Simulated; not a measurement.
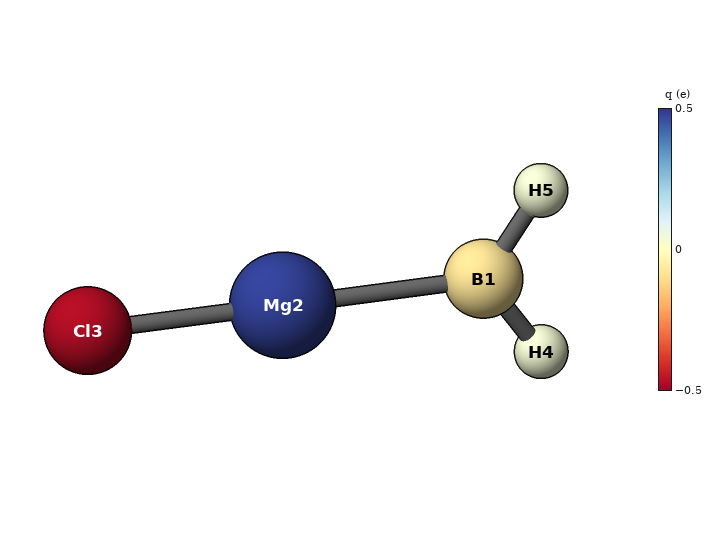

Atoms are coloured by their Mulliken charges. The computed structure is the end point of a PBE0-D4/def2-TZVP optimisation. No frequency run is at hand to confirm it as a minimum. Level of theory: RKS PBE0-D4/def2-TZVP.

Give the Mulliken charges atom by atom.

```tsv
atom	value (e)
B1	−0.08
Mg2	0.47
Cl3	−0.47
H4	0.04
H5	0.04
```

Mulliken values depend strongly on the basis set and can even reverse the polarity of a bond.

The PBE0-D4/def2-TZVP relaxation behind this (5 atoms in its input) took 10 s of wall time on 2 threads of Arm Neoverse V1. The host was shared, so the time is rough. The program was a development build.
